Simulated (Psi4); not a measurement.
## Frequency calculation, with input and output: AlO (part 1 of 4)

The run: frequency calculation of AlO (oxoaluminum), multiplicity 2. Method and program: PBE0/6-31+G*, UKS, dispersion D3(BJ) (Psi4 1.11).

The geometry was optimised with PBE0/6-31+G*.

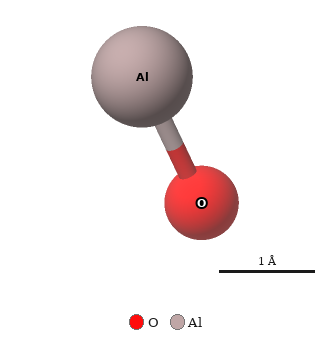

*The input geometry (ball-and-stick view, seen at an oblique angle). Sticks mark near contacts.*

Bond lengths as drawn: Al–O 1.64 Å.

## Key numbers

- outcome: converged
- total energy: −317.401875 hartree
- dispersion energy: −0.000603 hartree
- basis functions: 42
- ⟨S²⟩: 0.762
- zero-point energy: 0.002154 hartree
- dipole moment: 4.44 D
- wavenumbers, lowest and highest: 946 cm⁻¹
- hardware: 1 thread of Intel Xeon (Granite Rapids), 12 GiB of memory available, shared host
- wall time: 12 s
- peak memory: 0.28 GiB

## The input (job.dat)
```
memory 1600 mb

molecule geom {
  0 2
  O      0.000000     0.000000    -0.036364
  Al     0.000000     0.000000     1.601754
}

set {
  basis                      6-31+G*
  reference                  uks
  t                          400.0
  rotational_symmetry_number 1
}

e, wfn = frequency('pbe0-d3(bj)', return_wfn=True)
```

Run as:
```bash
psi4 -n 1 job.dat job.out
```

## What the program printed
```
Psi4 1.11 release

         ----------------------------------------------------------
                                   FINDIF
         ----------------------------------------------------------

  Using finite-differences of gradients to determine vibrational frequencies and
  normal modes. Resulting frequencies are only valid at stationary points.
    Generating geometries for use with 3-point formula.
    Displacement size will be 5.00e-03.
    Number of atoms is 2.
    Number of irreps is 4.
    Number of SALCs is 3.
    Translations projected? 1. Rotations projected? 0.
    Index of SALCs per irrep:
      1 :  0
      2 :
      3 :  1
      4 :  2
    Number of SALCs per irrep:
      Irrep 1: 1
      Irrep 2: 0
      Irrep 3: 1
      Irrep 4: 1
    Number of geometries (including reference) is 5.
    Number of displacements per irrep:
      Irrep 1: 2
      Irrep 2: 0
      Irrep 3: 1
      Irrep 4: 1
 5 displacements needed ...

  //>>>>>>>>>>>>>>>>>>>>>>>>>>>>>>>>>>>//
  //    FiniteDifference Computations  //
  //<<<<<<<<<<<<<<<<<<<<<<<<<<<<<<<<<<<//

    -----------------------------------------------------------------------
                               Psi4 1.11 release

    h
    h
    h

    -----------------------------------------------------------------------

    Memory:     1.5 GiB
    Threads:    1
                ecpint, einsums, f̶o̶r̶t̶e̶, gauxc, gcp, g̶d̶m̶a̶, geometric, g̶p̶u̶_̶d̶f̶c̶c̶,
                i̶n̶t̶e̶g̶r̶a̶t̶o̶r̶x̶x̶, i̶p̶i̶, libefp, m̶d̶i̶, m̶p̶2̶d̶, m̶r̶c̶c̶, ooo,
                o̶p̶e̶n̶f̶e̶r̶m̶i̶o̶n̶p̶s̶i̶4̶, pcmsolver, p̶s̶i̶4̶f̶o̶c̶k̶c̶i̶, p̶s̶i̶x̶a̶s̶,
                p̶y̶e̶i̶n̶s̶u̶m̶s̶, r̶e̶s̶p̶, s̶i̶m̶i̶n̶t̶, s̶n̶s̶m̶p̶2̶,
                v̶2̶r̶d̶m̶_̶c̶a̶s̶s̶c̶f̶

gradient() will perform analytic gradient computation.

   => Loading Basis Set <=

    Name: 6-31+G*
    Role: ORBITAL
    Keyword: BASIS

   => PBE0-D3(BJ): Empirical Dispersion <=

        s6 =       1.000000
        s8 =       1.217700
        a1 =       0.414500
        a2 =       4.859300

         ---------------------------------------------------------
                                   SCF
                              UKS Reference
                        1 Threads,   1525 MiB Core
         ---------------------------------------------------------

  ==> Geometry <==

    Molecular point group: c2v
    Full point group: C_inf_v

    Geometry (in Bohr), charge = 0, multiplicity = 2:

       Center              X                  Y                   Z               Mass
    ------------   -----------------  -----------------  -----------------  -----------------
         O            0.000000000000     0.000000000000    -1.943480509628    15.994914619570
         AL           0.000000000000     0.000000000000     1.152113871555    26.981538530000

  Running in c2v symmetry.

  Rotational constants: A = ************  B =      0.62559  C =      0.62559 [cm^-1]
  Rotational constants: A = ************  B =  18754.64156  C =  18754.64156 [MHz]
  Nuclear repulsion =   33.596132824179946

  Charge       = 0
  Multiplicity = 2
  Electrons    = 21
  Nalpha       = 11
  Nbeta        = 10

  ==> Algorithm <==

  SCF Algorithm Type is DF.
  DIIS enabled.
  MOM disabled.
  Fractional occupation disabled.
  Guess Type is SAD.
  Energy threshold   = 1.00e-08
  Density threshold  = 1.00e-08
  Integral threshold = 1.00e-12

  ==> Primary Basis <==

  Basis Set: 6-31+G*
    Blend: 6-31+G*
    Number of shells: 18
    Number of basis functions: 42
    Number of Cartesian functions: 42
    Spherical Harmonics?: false
    Max angular momentum: 2

  ==> DFT Potential <==

   => LibXC <=

    Version 7.1.2

   => Composite Functional: PBE0-D3BJ2B <=

    PBE0-d3bj2b Hyb-GGA Exchange-Correlation Functional

    Deriv               =              1
    GGA                 =           TRUE
    Meta                =          FALSE

    Exchange Hybrid     =           TRUE
    MP2 Hybrid          =          FALSE

   => Exchange Functionals <=

    0.7500   Perdew, Burke & Ernzerhof

   => Exact (HF) Exchange <=

    0.2500               HF

   => Correlation Functionals <=

    1.0000   Perdew, Burke & Ernzerhof

   => LibXC Density Thresholds  <==

    XC_HYB_GGA_XC_PBEH:  1.00E-15

   => Molecular Quadrature <=

    Radial Scheme          =       TREUTLER
    Pruning Scheme         =           NONE
    Nuclear Scheme         =       TREUTLER

    Blocking Scheme        =         OCTREE
    BS radius alpha        =              1
    Pruning alpha          =              1
    Radial Points          =             75
    Spherical Points       =            302
    Total Points           =          44268
    Total Blocks           =            416
    Max Points             =            254
    Max Functions          =             42
    Weights Tolerance      =       1.00E-15

   => Loading Basis Set <=

    Name: (6-31+G* AUX)
    Role: JKFIT
    Keyword: DF_BASIS_SCF

  ==> Integral Setup <==

  DFHelper Memory: AOs need 0.004 GiB; user supplied 1.068 GiB.
  SCF_SUBTYPE=INCORE selected. In-core MEM_DF algorithm will be used.
  Using in-core AOs.

  ==> MemDFJK: Density-Fitted J/K Matrices <==

    J tasked:                   Yes
    K tasked:                   Yes
    wK tasked:                   No
    Memory [MiB]:              1093
    Algorithm:                 Core
    Schwarz Cutoff:           1E-12
    Mask sparsity (%):       0.1134
    Fitting Condition:        1E-10

   => Auxiliary Basis Set <=

  Basis Set: (6-31+G* AUX)
    Blend: HEAVY-AUG-CC-PVDZ-JKFIT
    Number of shells: 68
    Number of basis functions: 251
    Number of Cartesian functions: 251
    Spherical Harmonics?: false
    Max angular momentum: 3

  Cached 100.0% of DFT collocation blocks in 0.050 [GiB].

  Minimum eigenvalue in the overlap matrix is 2.6753090424E-03.
  Reciprocal condition number of the overlap matrix is 4.3512804055E-04.
    Using symmetric orthogonalization.

  ==> Pre-Iterations <==

  SCF Guess: Superposition of Atomic Densities via on-the-fly atomic UHF (no occupation information).

   -------------------------
    Irrep   Nso     Nmo
   -------------------------
     A1        22      22
     A2         2       2
     B1         9       9
     B2         9       9
   -------------------------
    Total      42      42
   -------------------------

  ==> Iterations <==

                           Total Energy        Delta E     RMS |[F,P]|

   @DF-UKS iter SAD:  -316.75706687634607   -3.16757e+02   0.00000e+00
   @DF-UKS iter   1:  -316.94153919788891   -1.84472e-01   3.78262e-02 DIIS/ADIIS
   @DF-UKS iter   2:  -310.12841864970557    6.81312e+00   9.00591e-02 DIIS/ADIIS
   @DF-UKS iter   3:  -316.87252631699994   -6.74411e+00   4.31014e-02 DIIS/ADIIS
   @DF-UKS iter   4:  -317.37164277864315   -4.99116e-01   1.01646e-02 DIIS/ADIIS
   @DF-UKS iter   5:  -317.40081416864592   -2.91714e-02   1.36745e-03 DIIS/ADIIS
   @DF-UKS iter   6:  -317.40161882993857   -8.04661e-04   2.65113e-04 DIIS/ADIIS
   @DF-UKS iter   7:  -317.40181725980358   -1.98430e-04   1.29374e-04 DIIS/ADIIS
   @DF-UKS iter   8:  -317.40187211701328   -5.48572e-05   3.36772e-05 DIIS
   @DF-UKS iter   9:  -317.40187490365275   -2.78664e-06   2.27260e-05 DIIS
   @DF-UKS iter  10:  -317.40187509707960   -1.93427e-07   3.58184e-06 DIIS
   @DF-UKS iter  11:  -317.40187510342400   -6.34441e-09   1.28040e-06 DIIS
   @DF-UKS iter  12:  -317.40187510452762   -1.10361e-09   4.30205e-07 DIIS
   @DF-UKS iter  13:  -317.40187510471162   -1.84002e-10   8.64673e-08 DIIS
   @DF-UKS iter  14:  -317.40187510471713   -5.51381e-12   3.17682e-09 DIIS
  Energy and wave function converged.

  ==> Post-Iterations <==

   Electrons on quadrature grid:
      Nalpha   =   11.0000040601 ; deviation = 4.060e-06
      Nbeta    =   10.0000041623 ; deviation = 4.162e-06
      Ntotal   =   21.0000082224 ; deviation = 8.222e-06

   @Spin Contamination Metric:   1.156324742E-02
   @S^2 Expected:                7.500000000E-01
   @S^2 Observed:                7.615632474E-01
   @S   Expected:                5.000000000E-01
   @S   Observed:                5.000000000E-01

    Orbital Energies [Eh]
    ---------------------

    Alpha Occupied:

       1A1   -56.204648     2A1   -19.205037     3A1    -4.221462
       1B1    -2.750573     1B2    -2.750573     4A1    -2.749962
       5A1    -0.920661     6A1    -0.395397     2B1    -0.301520
       2B2    -0.301520     7A1    -0.290332

    Alpha Virtual:

       3B1    -0.057983     3B2    -0.057983     8A1     0.007668
       9A1     0.020200     4B1     0.060613     4B2     0.060613
      10A1     0.087888     5B1     0.224623     5B2     0.224623
      11A1     0.232277    12A1     0.264835     6B1     0.305997
       6B2     0.305997    13A1     0.328783    14A1     0.400062
       1A2     0.454691    15A1     0.454691     7B1     0.539601
       7B2     0.539601    16A1     0.895717     8B2     1.245052
       8B1     1.245052    17A1     1.262673    18A1     1.608699
      19A1     1.862855     2A2     1.862862     9B1     2.009665
       9B2     2.009665    20A1     2.043550    21A1     2.534336
      22A1     4.081797

    Beta Occupied:

       1A1   -56.202721     2A1   -19.193176     3A1    -4.218345
       1B1    -2.748940     1B2    -2.748940     4A1    -2.743275
       5A1    -0.884984     6A1    -0.328967     2B1    -0.290401
       2B2    -0.290401

    Beta Virtual:

       7A1    -0.162161     3B1    -0.034927     3B2    -0.034927
       8A1     0.023286     9A1     0.033228     4B1     0.067922
       4B2     0.067922    10A1     0.104137     5B1     0.229125
       5B2     0.229125    11A1     0.238942    12A1     0.285373
       6B1     0.314659     6B2     0.314659    13A1     0.345262
      14A1     0.414686     1A2     0.467564    15A1     0.467565
       7B1     0.562207     7B2     0.562207    16A1     0.921956
       8B2     1.253519     8B1     1.253519    17A1     1.300797
      18A1     1.625940    19A1     1.868038     2A2     1.868045
       9B1     2.037108     9B2     2.037108    20A1     2.056507
      21A1     2.564415    22A1     4.098993

    Final Occupation by Irrep:
             A1    A2    B1    B2
    DOCC [     6,    0,    2,    2 ]
    SOCC [     1,    0,    0,    0 ]
    NA   [     7,    0,    2,    2 ]
    NB   [     6,    0,    2,    2 ]

  @DF-UKS Final Energy:  -317.40187510471713

   => Energetics <=

    Nuclear Repulsion Energy =             33.5961328241799464
    One-Electron Energy =                -507.7611762795126538
    Two-Electron Energy =                 177.1611230676140849
    DFT Exchange-Correlation Energy =     -20.3973512686137717
    Empirical Dispersion Energy =          -0.0006034483847723
    VV10 Nonlocal Energy =                  0.0000000000000000
    Total Energy =                       -317.4018751047171349

  UHF NO Occupations:
  HONO-2 :    2 B1 1.9998250
  HONO-1 :    6 A1 1.9946583
  HONO-0 :    7 A1 1.0000000
  LUNO+0 :    8 A1 0.0053417
  LUNO+1 :    3 B1 0.0001750
  LUNO+2 :    3 B2 0.0001750
  LUNO+3 :    9 A1 0.0001024

Computation Completed

Properties will be evaluated at   0.000000,   0.000000,   0.000000 [a0]

Properties computed using the SCF density matrix

 Multipole Moments:

 ------------------------------------------------------------------------------------
     Multipole            Electronic (a.u.)      Nuclear  (a.u.)        Total (a.u.)
 ------------------------------------------------------------------------------------

 L = 1.  Multiply by 2.5417464519 to convert [e a0] to [Debye]
 Dipole X            :          0.0000000            0.0000000            0.0000000
 Dipole Y            :          0.0000000            0.0000000            0.0000000
 Dipole Z            :          2.3180499           -0.5703637            1.7476862
 Magnitude           :                                                    1.7476862

 ------------------------------------------------------------------------------------

	total time  =          2 seconds =       0.03 minutes

         ------------------------------------------------------------
                                   SCF GRAD
         ------------------------------------------------------------

  ==> Geometry <==

    Molecular point group: c2v
    Full point group: C_inf_v

    Geometry (in Bohr), charge = 0, multiplicity = 2:

       Center              X                  Y                   Z               Mass
    ------------   -----------------  -----------------  -----------------  -----------------
         O            0.000000000000     0.000000000000    -1.943480509628    15.994914619570
         AL           0.000000000000     0.000000000000     1.152113871555    26.981538530000

  Nuclear repulsion =   33.596132824179946

  ==> Basis Set <==

  Basis Set: 6-31+G*
    Blend: 6-31+G*
    Number of shells: 18
    Number of basis functions: 42
    Number of Cartesian functions: 42
    Spherical Harmonics?: false
    Max angular momentum: 2

  ==> DFJKGrad: Density-Fitted SCF Gradients <==

    Gradient:                    1
    J tasked:                  Yes
    K tasked:                  Yes
    wK tasked:                  No
    Integrals threads:           1
    Memory [MiB]:             1144
    Schwarz Cutoff:          1E-12
    Fitting Condition:       1E-10

   => Auxiliary Basis Set <=

  Basis Set: (6-31+G* AUX)
    Blend: HEAVY-AUG-CC-PVDZ-JKFIT
    Number of shells: 68
    Number of basis functions: 251
    Number of Cartesian functions: 251
    Spherical Harmonics?: false
    Max angular momentum: 3

   => Molecular Quadrature <=

    Radial Scheme          =       TREUTLER
    Pruning Scheme         =           NONE
    Nuclear Scheme         =       TREUTLER

    Blocking Scheme        =         OCTREE
    BS radius alpha        =              1
    Pruning alpha          =              1
    Radial Points          =             75
    Spherical Points       =            302
    Total Points           =          44268
    Total Blocks           =            416
    Max Points             =            254
    Max Functions          =             42
    Weights Tolerance      =       1.00E-15

  -Total Gradient:
     Atom            X                  Y                   Z
    ------   -----------------  -----------------  -----------------
       1       -0.000000000000     0.000000000000     0.000191950610
       2        0.000000000000    -0.000000000000    -0.000133441637

	total time  =          0 seconds =       0.00 minutes

    Psi4 run time: 0:00:02.16

    -----------------------------------------------------------------------
                               Psi4 1.11 release

    h
    h
    h

    -----------------------------------------------------------------------

    Memory:     1.5 GiB
    Threads:    1
                ecpint, einsums, f̶o̶r̶t̶e̶, gauxc, gcp, g̶d̶m̶a̶, geometric, g̶p̶u̶_̶d̶f̶c̶c̶,
                i̶n̶t̶e̶g̶r̶a̶t̶o̶r̶x̶x̶, i̶p̶i̶, libefp, m̶d̶i̶, m̶p̶2̶d̶, m̶r̶c̶c̶, ooo,
                o̶p̶e̶n̶f̶e̶r̶m̶i̶o̶n̶p̶s̶i̶4̶, pcmsolver, p̶s̶i̶4̶f̶o̶c̶k̶c̶i̶, p̶s̶i̶x̶a̶s̶,
                p̶y̶e̶i̶n̶s̶u̶m̶s̶, r̶e̶s̶p̶, s̶i̶m̶i̶n̶t̶, s̶n̶s̶m̶p̶2̶,
                v̶2̶r̶d̶m̶_̶c̶a̶s̶s̶c̶f̶

gradient() will perform analytic gradient computation.

  ==> Geometry <==

    Molecular point group: c2v
    Full point group: C_inf_v

    Geometry (in Bohr), charge = 0, multiplicity = 2:

       Center              X                  Y                   Z               Mass
    ------------   -----------------  -----------------  -----------------  -----------------
         O            0.000000000000     0.000000000000    -1.944471106863    15.994914619570
         AL           0.000000000000     0.000000000000     1.152701107089    26.981538530000

  Running in c2v symmetry.

  Rotational constants: A = ************  B =      0.62495  C =      0.62495 [cm^-1]
  Rotational constants: A = ************  B =  18735.53758  C =  18735.53758 [MHz]
  Nuclear repulsion =   33.579017508787217

  Charge       = 0
  Multiplicity = 2
  Electrons    = 21
  Nalpha       = 11
  Nbeta        = 10

   => Molecular Quadrature <=
```
